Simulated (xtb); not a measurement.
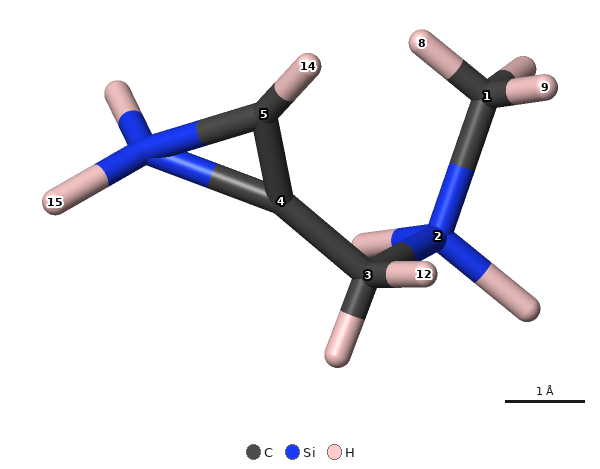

The input geometry (stick view, seen at a tilt; atoms are numbered from 1 in the order of the input). Bond lengths as drawn: C–C 1.34 to 1.47 Å, C–H 1.08 to 1.09 Å, C–Si 1.86 to 1.91 Å and H–Si 1.46 to 1.47 Å.

## Frequency calculation of C4H10Si2 (part 1 of 2)

The run: frequency calculation of C4H10Si2, SMILES C[SiH2]CC1=C[SiH2]1. Method and program: GFN2-xTB (xtb 6.7.1 later snapshot).

The geometry was optimised with GFN2-xTB.

Input file (mol.xyz)
```
16

C      0.430932    -2.047784    -0.727304
Si     1.545148    -0.523062    -0.558588
C      0.480700     1.056571    -0.749164
C     -0.610362     1.073721     0.236361
C     -1.907633     0.736399     0.309311
Si    -1.287778     1.340647     1.951429
H      0.986968    -2.965764    -0.563034
H     -0.378495    -2.014369    -0.002951
H     -0.016209    -2.107149    -1.715861
H      2.574546    -0.518335    -1.608391
H      2.193107    -0.511263     0.759410
H      0.069942     1.095713    -1.761895
H      1.123198     1.928479    -0.615102
H     -2.650696     0.345433    -0.363612
H     -1.597479     2.682848     2.426998
H     -0.978888     0.405415     3.026893
```

File .CHRG
```
0
```

File .UHF
```
0
```

File detailed.inp
```
$hess
   modify mass: 2,29.97377
   modify mass: 6,29.97377
$end
```

Hardware: 1 thread of Arm Neoverse N1, 98 GiB of memory available, shared host.

Launch command:
```bash
xtb mol.xyz -I detailed.inp --hess > out.txt
```

Output
```
* xtb version 6.7.1
   ID    Z sym.   atoms
    1    6 C      1, 3-5
    2   14 Si     2, 6
    3    1 H      7-16
mass of atom  2  changed to 29.973769999999998
mass of atom  6  changed to 29.973769999999998

           -------------------------------------------------
          |                Calculation Setup                |
           -------------------------------------------------

          program call               : xtb mol.xyz -I detailed.inp --hess
          coordinate file            : mol.xyz
          omp threads                :                     1

           -------------------------------------------------
          |                 G F N 2 - x T B                 |
           -------------------------------------------------

      * Hamiltonian:
        H0-scaling (s, p, d)           1.850000    2.230000    2.230000
        zeta-weighting                 0.500000
      * Dispersion:
        s8                             2.700000
        a1                             0.520000
        a2                             5.000000
        s9                             5.000000
      * Repulsion:
        kExp                           1.500000    1.000000
        rExp                           1.000000
      * Coulomb:
        alpha                          2.000000
        third order                    shell-resolved
        anisotropic                    true
        a3                             3.000000
        a5                             4.000000
        cn-shift                       1.200000
        cn-exp                         4.000000
        max-rad                        5.000000

          ...................................................
          :                      SETUP                      :
          :.................................................:
          :  # basis functions                  46          :
          :  # atomic orbitals                  44          :
          :  # shells                           24          :
          :  # electrons                        34          :
          :  max. iterations                   250          :
          :  Hamiltonian                  GFN2-xTB          :
          :  restarted?                      false          :
          :  GBSA solvation                  false          :
          :  PC potential                    false          :
          :  electronic temp.          300.0000000     K    :
          :  accuracy                    1.0000000          :
          :  -> integral cutoff          0.2500000E+02      :
          :  -> integral neglect         0.1000000E-07      :
          :  -> SCF convergence          0.1000000E-05 Eh   :
          :  -> wf. convergence          0.1000000E-03 e    :
          :  Broyden damping             0.4000000          :
          :  net charge                          0          :
          :  unpaired electrons                  0          :
          ...................................................

 iter      E             dE          RMSdq      gap      omega  full diag
   1    -17.1470137 -0.171470E+02  0.559E+00    3.73       0.0  T
   2    -17.2465037 -0.994901E-01  0.268E+00    3.50       1.0  T
   3    -17.2446807  0.182309E-02  0.262E+00    3.47       1.0  T
   4    -17.2669473 -0.222666E-01  0.122E+00    3.60       1.0  T
   5    -17.2653331  0.161417E-02  0.644E-01    3.55       1.0  T
   6    -17.2671096 -0.177647E-02  0.460E-01    3.56       1.0  T
   7    -17.2680756 -0.966010E-03  0.193E-01    3.58       1.0  T
   8    -17.2681474 -0.718813E-04  0.621E-02    3.57       1.0  T
   9    -17.2681477 -0.225492E-06  0.212E-02    3.57       1.2  T
  10    -17.2681487 -0.982857E-06  0.569E-03    3.57       4.4  T
  11    -17.2681488 -0.100221E-06  0.194E-03    3.57      12.9  T
  12    -17.2681488 -0.110939E-07  0.713E-04    3.57      35.1  T
  13    -17.2681488 -0.255292E-08  0.318E-04    3.57      78.5  T

   *** convergence criteria satisfied after 13 iterations ***

         #    Occupation            Energy/Eh            Energy/eV
      -------------------------------------------------------------
         1        2.0000           -0.7250971             -19.7309
       ...           ...                  ...                  ...
        11        2.0000           -0.4301815             -11.7058
        12        2.0000           -0.4229405             -11.5088
        13        2.0000           -0.4149892             -11.2924
        14        2.0000           -0.4050658             -11.0224
        15        2.0000           -0.3865755             -10.5193
        16        2.0000           -0.3636524              -9.8955
        17        2.0000           -0.3316667              -9.0251 (HOMO)
        18                         -0.2004521              -5.4546 (LUMO)
        19                         -0.1896083              -5.1595
        20                         -0.1634852              -4.4487
        21                         -0.1570240              -4.2728
        22                         -0.1462892              -3.9807
       ...                                ...                  ...
        44                          0.7827105              21.2986
      -------------------------------------------------------------
                  HL-Gap            0.1312146 Eh            3.5705 eV
             Fermi-level           -0.2660594 Eh           -7.2398 eV

 SCC (total)                   0 d,  0 h,  0 min,  0.016 sec
 SCC setup                      ...        0 min,  0.000 sec (  0.909%)
 Dispersion                     ...        0 min,  0.000 sec (  0.597%)
 classical contributions        ...        0 min,  0.000 sec (  0.123%)
 integral evaluation            ...        0 min,  0.002 sec ( 12.057%)
 iterations                     ...        0 min,  0.009 sec ( 57.711%)
 molecular gradient             ...        0 min,  0.004 sec ( 27.738%)
 printout                       ...        0 min,  0.000 sec (  0.758%)

         :::::::::::::::::::::::::::::::::::::::::::::::::::::
         ::                     SUMMARY                     ::
         :::::::::::::::::::::::::::::::::::::::::::::::::::::
         :: total energy             -17.006974451604 Eh    ::
         :: gradient norm              0.000020699253 Eh/a0 ::
         :: HOMO-LUMO gap              3.570531275934 eV    ::
         ::.................................................::
         :: SCC energy               -17.268104158544 Eh    ::
         :: -> isotropic ES            0.026070156859 Eh    ::
         :: -> anisotropic ES          0.006527011560 Eh    ::
         :: -> anisotropic XC          0.010698391870 Eh    ::
         :: -> dispersion             -0.011701488808 Eh    ::
         :: repulsion energy           0.261129706940 Eh    ::
         :: add. restraining           0.000000000000 Eh    ::
         :: total charge               0.000000000000 e     ::
         :::::::::::::::::::::::::::::::::::::::::::::::::::::

           -------------------------------------------------
          |                Numerical Hessian                |
           -------------------------------------------------
step length          :   0.00500
SCC accuracy         :   0.30000
Hessian scale factor :   1.00000
frozen atoms in %    :   0.00000    0
RMS gradient         :   0.00002
estimated CPU  time      0.02 min

writing file <hessian>, containing the non-mass-weighted Hessian matrix in atomic units (Eₕ/Bohr²).

 projected vibrational frequencies (cm⁻¹)
eigval :       -0.00    -0.00    -0.00     0.00     0.00     0.00
eigval :       33.91    58.75    93.54   120.79   183.83   268.99
eigval :      333.53   418.89   450.59   497.23   535.94   550.14
eigval :      621.29   661.65   686.63   724.46   762.07   771.58
eigval :      786.14   807.19   819.37   830.49   840.59  1008.65
eigval :     1054.36  1164.69  1174.12  1370.95  1455.79  1484.68
eigval :     1486.74  1636.31  2197.80  2217.34  2267.99  2307.01
eigval :     2932.96  2964.99  3033.46  3035.11  3044.05  3050.99
           -------------------------------------------------
          |                Property Printout                |
           -------------------------------------------------

    * Orbital Energies and Occupations

         #    Occupation            Energy/Eh            Energy/eV
      -------------------------------------------------------------
         1        2.0000           -0.7250968             -19.7309
       ...           ...                  ...                  ...
         5        2.0000           -0.5435104             -14.7897
         6        2.0000           -0.5035679             -13.7028
         7        2.0000           -0.4725371             -12.8584
         8        2.0000           -0.4671559             -12.7120
         9        2.0000           -0.4634461             -12.6110
        10        2.0000           -0.4604289             -12.5289
        11        2.0000           -0.4301815             -11.7058
        12        2.0000           -0.4229406             -11.5088
        13        2.0000           -0.4149889             -11.2924
        14        2.0000           -0.4050668             -11.0224
        15        2.0000           -0.3865762             -10.5193
        16        2.0000           -0.3636532              -9.8955
        17        2.0000           -0.3316667              -9.0251 (HOMO)
        18                         -0.2004527              -5.4546 (LUMO)
        19                         -0.1896076              -5.1595
        20                         -0.1634849              -4.4487
        21                         -0.1570235              -4.2728
        22                         -0.1462888              -3.9807
        23                         -0.1364314              -3.7125
        24                         -0.1065340              -2.8989
        25                         -0.0907420              -2.4692
        26                         -0.0587358              -1.5983
        27                         -0.0497310              -1.3532
        28                         -0.0386524              -1.0518
       ...                                ...                  ...
        44                          0.7827113              21.2987
      -------------------------------------------------------------
                  HL-Gap            0.1312140 Eh            3.5705 eV
             Fermi-level           -0.2660597 Eh           -7.2399 eV

     #   Z          covCN         q      C6AA      α(0)
     1   6          3.650    -0.201    24.831     7.158
     2  14          3.611     0.460    98.924    19.094
     3   6          3.700    -0.143    23.442     6.924
     4   6          2.868    -0.094    30.367     9.033
     5   6          2.787    -0.154    31.964     9.261
     6  14          3.599     0.372   101.346    19.336
     7   1          0.925     0.023     2.683     2.562
     8   1          0.925     0.034     2.533     2.489
     9   1          0.925     0.034     2.534     2.489
    10   1          0.916    -0.094     5.363     3.622
    11   1          0.917    -0.092     5.303     3.602
    12   1          0.924     0.027     2.623     2.533
    13   1          0.924     0.015     2.816     2.624
    14   1          0.926     0.017     2.779     2.607
    15   1          0.920    -0.101     5.582     3.695
    16   1          0.920    -0.102     5.650     3.718

 Mol. C6AA /au·bohr⁶  :       3570.672728
 Mol. C8AA /au·bohr⁸  :     119801.227184
 Mol. α(0) /au        :        100.746414

Wiberg/Mayer (AO) data.
largest (>0.10) Wiberg bond orders for each atom

 ---------------------------------------------------------------------------
     #   Z sym  total        # sym  WBO       # sym  WBO       # sym  WBO
```
